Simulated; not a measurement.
# SnO2 monolayer (2H): following an unstable mode, part 3 of 3

Aim: this structure of SnO2 monolayer (2H) is to be tested for unstable modes, and one is followed downhill.

DFT PBE, scalar-relativistic, plane waves, PAW.

So far. Step 5 (Energy along the mode, all amplitudes (two of the runs …): The lowest of the steps tried is at 0.08 Å, 0.477 meV/atom below the parent; the bottom of the well need not coincide with a step. Step 7 (The new phase in its own primitive cell): The largest force component left is 0.12 meV/Å, within the tolerances set.

### Step 8. Modes of the new phase, k-mesh 9×9×1

A relaxed structure may still be a saddle point, so its zone-centre modes are computed. The response to a homogeneous field gives the Born charges and the dielectric tensor, and its change with displacement the Raman tensors.

File input.yaml:

```yaml
crystal:
  lattice:
    - [3.2275490964, 0.0, 0.0]
    - [-1.6137745482, 2.7951395095, 0.0]
    - [0.0, 0.0, 28.7]
  atoms:
    - { symbol: Sn, position: [0.2222222222, 0.4444444445, 0.3484320557] }
    - { symbol: O, position: [0.8888888889, 0.7777777778, 0.3836816513] }
    - { symbol: O, position: [0.5555555555, 0.1111111111, 0.3131824601] }
  periodic: [true, true, false]
kpoints:
  mp_grid: { grid: [9, 9, 1] }
hamiltonian:
  xc: pbe
scf:
  occupations: { method: fixed }
output:
  eigenvalues: true
phonons:
  method: dfpt
  dielectric: true
  raman: true
```

The run is started by

```bash
> dft run input.yaml --threads 4 --pin off --max-ram 14336MiB --backend cpu --events-out ev --progress --plain --runs-dir out
```

Numbers of over 12 decimals in the logs are rounded to 6 here.

The program printed:

```text
Warning: phonons.dielectric: true without phonons.rigid_motions: the static dielectric tensor ε⁰ will be withheld (ε∞, Z* and the rows of modes are given); for a crystal or a slab, whose only rigid motions are the translations, set phonons.rigid_motions: translations
[...]
Crystal: 3 atoms, lattice volume = 258.916 Å³
Basis set: ecut = 420 eV, 5159 PW (Γ), exchange–correlation on 48×48×384 points (8 copies of the dense FFT grid, shifted against one another)
Bands: 17, of which v1, the nominal top of the filled ones, is band 13 counted from 1 (12 counted from 0)
Symmetry: 12 space group operations
k-points: 25 of 81 (irreducible under 2 space group operations, time reversal used)
[...]
SCF iter   1: F=—  HF=-7158.521310 eV  |F-HF|=—  |Δ(HF+E_count)|=         —  Δρ=1.23e-3  dr2=2.54e-3  ethr=1.77e-3  ⟨swp⟩=6.8  Hψ=2557  notcnv=0  defer=50
[...]
SCF iter   8: F=-7158.521403 eV  HF=-7158.521403 eV  |F-HF|=1.35e-10  |Δ(HF+E_count)|=   1.32e-9  Δρ=1.65e-7  dr2=5.04e-11  ethr=1.00e-12  ⟨swp⟩=25.9  Hψ=5684  notcnv=0
SCF 1 converged in 8 iterations: F = -7158.521403 eV  dr2 = 5.04e-11
[...]
NSCF: frozen V_eff on 2 k-points
DFPT response loops at Γ: preconditioner auto → none (the input reference at scf.mixing.eps_inf says where Resta's filter doesn't serve); β = 0.50; Broyden in place of MSR1
── the response to a field inside a basis, on 16×16×2 k-points: an SCF that follows is theirs, and a resumed run solves both again ──
Bands: 14, of which v1, the nominal top of the filled ones, is band 13 counted from 1 (12 counted from 0)
k-points: 136 of 512 (irreducible under 2 space group operations, time reversal used)
[...]
Eigensolver: Dense (136 Hₖ)
SCF iter   1: F=—  HF=-7158.522255 eV  |F-HF|=—  |Δ(HF+E_count)|=         —  Δρ=1.81e-4  dr2=1.54e-5  ethr=1.00e-1
[...]
SCF iter   6: F=-7158.522263 eV  HF=-7158.522263 eV  |F-HF|=9.09e-13  |Δ(HF+E_count)|=  9.80e-10  Δρ=7.07e-8  dr2=9.69e-12  ethr=5.23e-12
SCF 1 converged in 6 iterations: F = -7158.522263 eV  dr2 = 9.69e-12
[...]
SCF converged after 8 iterations
Free energy (F): -7158.521403 eV
[...]
Internal energy: -7158.521403 eV  (E = F + TS)
E sigma→0 (E₀):  -7158.521403 eV
Fermi energy:    -8.324966 eV
[...]
--- Band table (eV; the first three rows and the last of 25) ---
  k-point 0: bands = [... 9 lower, -9.4747, -9.0394, -9.0394, -8.8762, -5.7053, -2.5648, -0.2262, -0.2143]
  k-point 1: bands = [... 9 lower, -9.7827, -9.3360, -8.9032, -8.6201, -5.1254, -2.1444, -0.0465, 0.0318]
  k-point 2: bands = [... 9 lower, -10.3250, -9.5485, -8.7764, -8.4936, -4.0119, -1.3624, 0.3653, 0.7675]
  k-point 24: bands = [... 9 lower, -11.1779, -9.9301, -8.8527, -8.3250, -2.6602, 0.2768, 0.6899, 2.4768]
--- Phonons (Γ-DFPT): 6 representative perturbations + reference, on 25 of 81 k-points (Σ response iterations 27) ---
  ASR residual: 3.980e-4 → 0.000e0 eV/Å²; symmetrization residual: 1.574e-5 eV/Å²
[...]
ASR residual per site (eV/Å²): 3.98e-4 1.49e-4 1.48e-4
  Γ frequencies (cm⁻¹): 0.00 0.00 0.00 379.77 379.77 429.56 429.56 474.34 524.23
  ε∞ (high-frequency dielectric tensor):
        1.582568    -0.000000     0.000000
       -0.000000     1.582568    -0.000000
        0.000000    -0.000000     1.104337
  α∞ (the layer's polarisability for a field applied outside it; Å, Gaussian; ε∞ is over the cell's 28.700 Å):
        1.330511    -0.000000     0.000000
       -0.000000     1.330511    -0.000000
        0.000000    -0.000000     0.238292
  ε⁰ (static dielectric tensor): not given — the deck does not say what the cell's rigid motions are, and on a molecule in a box or a wire the rigid rotations would enter the sum over the modes at Γ. For a crystal or a slab, whose only rigid motions are the translations, set phonons.rigid_motions: translations.
  Born effective charges Z* (e; rows j = field, columns β = displacement):
    site 0:
         4.53250   -0.00000    0.00000
        -0.00000    4.53250   -0.00000
         0.00000    0.00000    0.73393
    site 1:
        -2.26625    0.00000   -0.00000
         0.00000   -2.26625    0.00000
        -0.00000   -0.00000   -0.36697
    site 2:
        -2.26625    0.00000   -0.00000
         0.00000   -2.26625    0.00000
        -0.00000   -0.00000   -0.36697
  Z* charge neutrality: 2.043e-3 e pre-enforcement
  solved inside a basis spanned on kpoints, on 16×16×2 k-points: ε∞ is read to err by 3.0e-3, Z* by 1.8e-2 e (field_mesh: kpoints solves on kpoints); Z* is corrected for what the basis lacks
  Raman tensors (in the event stream and the table raman_tensors.tsv): an entry may err by 7.5e-3 Å², one of the second-order susceptibility by 2.2e-20 pm/V (basis, points and sum rule); their sum over the sites missed zero by 1.776e-15 Å² ahead of its enforcement
  optical modes at Γ without the LO–TO term, one row a degenerate level:
      ω (cm⁻¹)  modes    IR ((D/Å)²/amu)  static Raman (Å⁴/amu)  depolarisation
        379.77      2            37.6091                 0.0000               —
        429.56      2             0.0000                 4.8587           0.750
        474.34      1             0.0000                93.7758           0.096
        524.23      1             0.4931                 0.0000               —
```

Wall time 5.6 min (4 threads of Arm Neoverse V1, shared host); peak memory 2.5 GiB.

Numbers from this step:

```yaml
sum_rule_residual_before_enforcement: 3.98e-4 eV/Å²
miss_of_the_charge_sum_rule: 0.002043 e
estimated_error_of_the_dielectric_tensor: 0.002953
estimated_error_of_the_born_charges: 0.01776 e
point_group: -3m
highest_optical_mode_at_the_zone_centre_no_lo_to_term: 524.2 cm⁻¹
lowest_optical_zone_centre_mode: 379.8 cm⁻¹
largest_born_charge_third_of_the_trace: 3.266 e
```

Without the LO-TO term. Patterns of degenerate modes are one choice out of their space. Modes at Γ, with each element's share of the kinetic energy:

```csv
mode,frequency (cm⁻¹),symmetry,Sn %,O %
1,0.0,acoustic,79,21
2,0.0,acoustic,79,21
3,0.0,acoustic,79,21
4,379.8,Eu,21,79
5,379.8,Eu,21,79
6,429.6,Eg,0,100
7,429.6,Eg,0,100
8,474.3,A1g,0,100
9,524.2,A2u,21,79
```

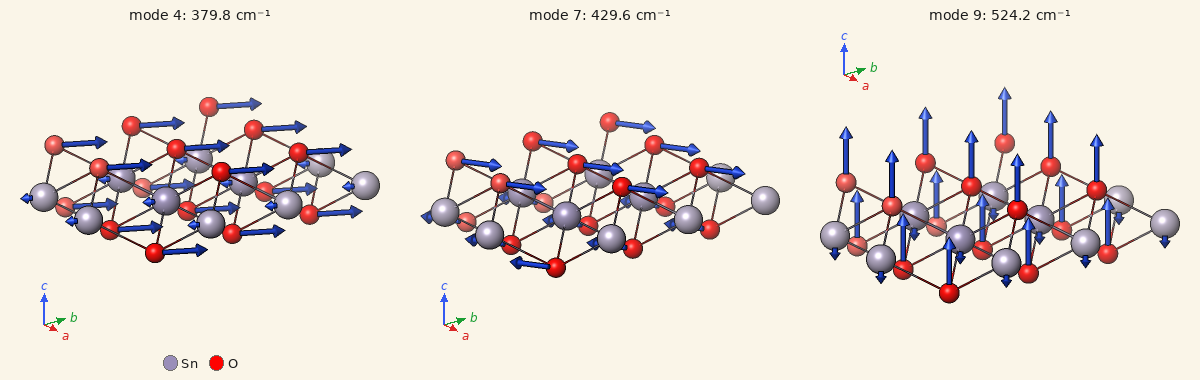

Displacement patterns of modes 4, 7 and 9 at Γ; arrows are exaggerated. 2×2×1 cells are drawn. Some periodic images of atoms are drawn too.

High-frequency dielectric tensor, averaged over the cell of height 28.7 Å or as lengthened by the program, vacuum included. Tensor:

```csv
,x,y,z
x,1.583,0,0
y,0,1.583,0
z,0,0,1.104
```

Born charge (rows field, columns displacement) (e), principal values of the symmetric part by kind of site:

| atom | atoms with these values | low | middle | high | mean |
| --- | --- | --- | --- | --- | --- |
| Sn1 | 1 | 0.73 | 4.53 | 4.53 | 3.27 |
| O2 | 2 | -2.27 | -2.27 | -0.37 | -1.63 |

In full for Sn1:

```
4.53 0.00 0.00
0.00 4.53 0.00
0.00 0.00 0.73
```

Transverse modes. Infrared lines, with heights relative to the strongest:

```
position (cm⁻¹)  label  relative intensity
            380     Eu                 100
            430     Eg                 0.0
            474    A1g                 0.0
            524    A2u                 1.3
```

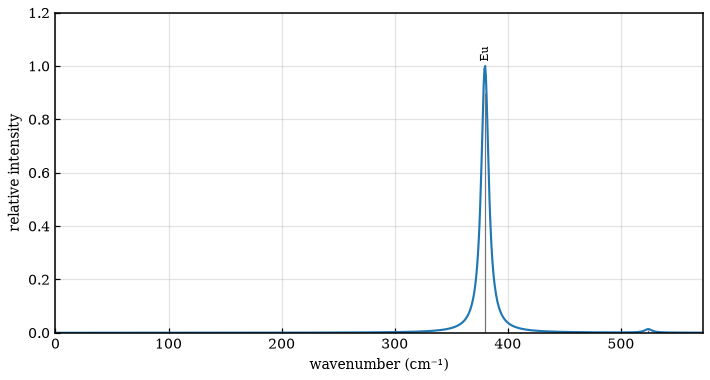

The infrared spectrum, broadened with Lorentzians of width 8 cm⁻¹; bars mark the lines.

Activity x (w_L - w)^4 (n + 1)/w, 532 nm, 300 K. Raman lines, with heights relative to the strongest:

| position (cm⁻¹) | label | relative intensity |
| --- | --- | --- |
| 380 | Eu | 0.0 |
| 430 | Eg | 5.9 |
| 474 | A1g | 100 |
| 524 | A2u | 0.0 |

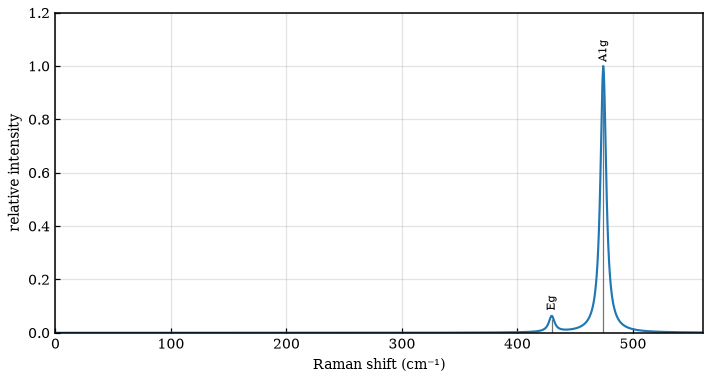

The Raman spectrum, broadened with Lorentzians of width 6 cm⁻¹; bars mark the lines.

Before it was imposed, the acoustic sum rule was missed by 4.0e-4 eV/Å² and the charge sum rule by 0.0020 e. Small misses are needed for a sound result but don't prove that mesh and cutoff are converged. The lowest optical mode is real, 380 cm⁻¹.

### Step 9. The phases reached

The phases reached along the modes that were followed are set side by side.

Energies are those of the first relaxation, on the mesh of the frozen mode; space group, volume and gap are those of the last relaxation. Phases, by row:

| mode frozen in | space group | energy from parent (meV/atom) | volume (Å³/atom) | gap on mesh (eV) | lowest zone-centre optical mode (cm⁻¹) | largest shift (Å) |
| --- | --- | --- | --- | --- | --- | --- |
| parent | P-6m2 | 0 | 79.72 | 0.651 | – | – |
| q = (0, 0, 0), 75i cm⁻¹ | P-3m1 | -487 | 86.3 | 2.62 | 379.8 | 1.261 |
| q = (0, 0, 0), 75i cm⁻¹ | P-4m2 | -208.8 | 109.2 | 2.07 | 146 | 1.215 |
| q = (0, 0, 0), 75i cm⁻¹ | P-3m1 | -487 | 86.3 | 2.62 | 379.8 | 1.261 |

### Step 10. Summary of results

```
unstable mode of the parent                                                      : q = (0, 0, 0), 75i cm⁻¹
depth at the lowest point sampled                                                : 0.477 meV/atom
largest atomic shift at that point                                               : 0.08 Å
space group reached (within 0.01 Å)                                              : P-3m1
energy gained over the parent (first relaxation, on the mesh of the frozen mode) : 487 meV/atom
area per atom, phase reached                                                     : 3.01 Å²
gap on the k-mesh, phase reached                                                 : 2.62 eV
lowest optical zone-centre mode, phase reached                                   : 380 cm⁻¹
highest optical mode at the zone centre (no LO-TO term), phase reached           : 524 cm⁻¹
```

Along this mode the structure falls into P-3m1, 487 meV/atom below the parent. At the parent's cell the well is 0.477 meV/atom deep on the steps tried, with its lowest point at a shift of 0.08 Å. Relaxing atoms and cell changes the gain by +486.48 meV/atom against the lowest step (energies at zero smearing). Most of the total comes from this relaxation. The new phase has no imaginary mode at the zone centre of its cell; other wavevectors were not checked. How so shallow a well moves with the k mesh was not tested. Of the 3 patterns followed to their end from this parent, this one reaches the lowest energy. Each path keeps the symmetry of its pattern, so a lower phase may lie along a pattern not tried. In a sheet or slab the interpolated bending branch near Γ is rough, since the rotational sum rule isn't imposed. Dielectric tensors refer to the cell with its vacuum. Spin-orbit coupling is left out, which can matter for the heavy elements here. The starting cell was built on a prototype and not taken from a measurement.

[Logs are printed without paths, hosts, clocks, repeated set-up lines and the standing remarks that a program may print on its own settings, such as how far it seeks lower states.]

[Hosts, paths, dates, database ids (printed as entryN), source tags and the programs' standing remarks are cut or masked in the printed files.]
